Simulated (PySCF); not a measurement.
```yaml
atoms:
  - { symbol: C, position_ang: [1.9850, 1.2951, -0.0170] }
  - { symbol: O, position_ang: [1.6887, -0.0093, -0.4340] }
  - { symbol: C, position_ang: [0.5663, -0.5227, 0.1683] }
  - { symbol: C, position_ang: [-0.1772, -1.5806, -0.5591] }
  - { symbol: C, position_ang: [-0.7735, -0.2036, -0.4409] }
  - { symbol: C, position_ang: [-1.9541, 0.0446, 0.4326] }
  - { symbol: F, position_ang: [-1.9940, 1.3163, 0.8484] }
  - { symbol: F, position_ang: [-1.9324, -0.7300, 1.5281] }
  - { symbol: F, position_ang: [-3.1056, -0.1971, -0.2019] }
  - { symbol: H, position_ang: [1.1472, 1.9889, -0.2177] }
  - { symbol: H, position_ang: [2.2124, 1.3375, 1.0651] }
  - { symbol: H, position_ang: [2.8697, 1.6303, -0.5748] }
  - { symbol: H, position_ang: [0.6054, -0.5876, 1.2658] }
  - { symbol: H, position_ang: [0.2043, -1.8596, -1.5435] }
  - { symbol: H, position_ang: [-0.6251, -2.3880, 0.0243] }
  - { symbol: H, position_ang: [-0.7636, 0.4256, -1.3349] }
```

Geometry: PBE0-D3(BJ)/def2-SVP.

Method: wB97X-D/def2-SVPD, SCF density, gas phase (PySCF 2.14.0).

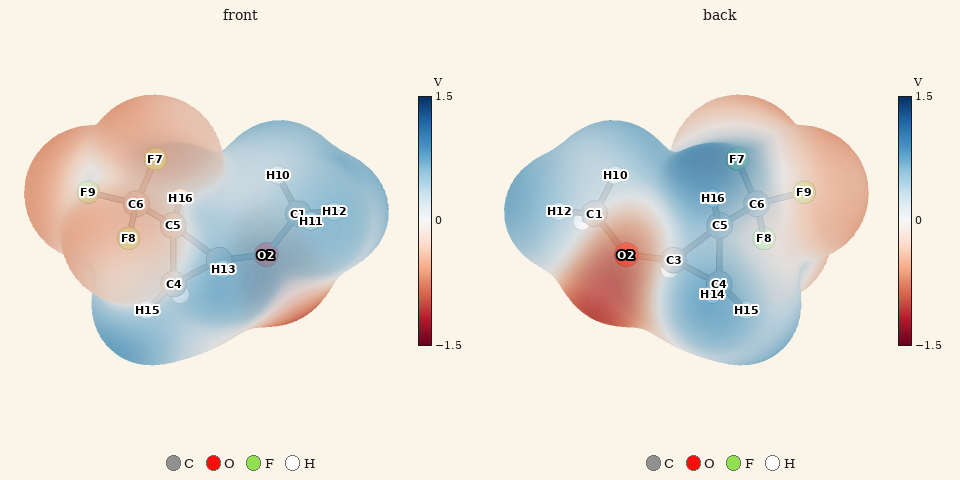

C₅H₇F₃O. The electrostatic potential painted on the density surface at 0.001 e/bohr³, seen from the front and from behind; the colour scale runs from red (negative) to blue (positive).

Question: Describe the electrostatic potential map.

Answer: The most negative region (about −1.0 V, or −23 kcal/mol for a unit charge) lies over O2, the most positive (about +0.9 V, or +21 kcal/mol for a unit charge) over H16. O2 is a likely acceptor of a hydrogen bond.

Question: What dipole moment does the calculation give?

Answer: Its dipole moment is 1.66 D.

Run time: the TDDFT wB97X-D/def2-SVPD run behind this (16 atoms in its input) needed 1.7 min (wall time) on one thread of Intel Xeon Platinum 8259CL, with a peak memory of 1.1 GiB. The host was shared, so the time is rough.
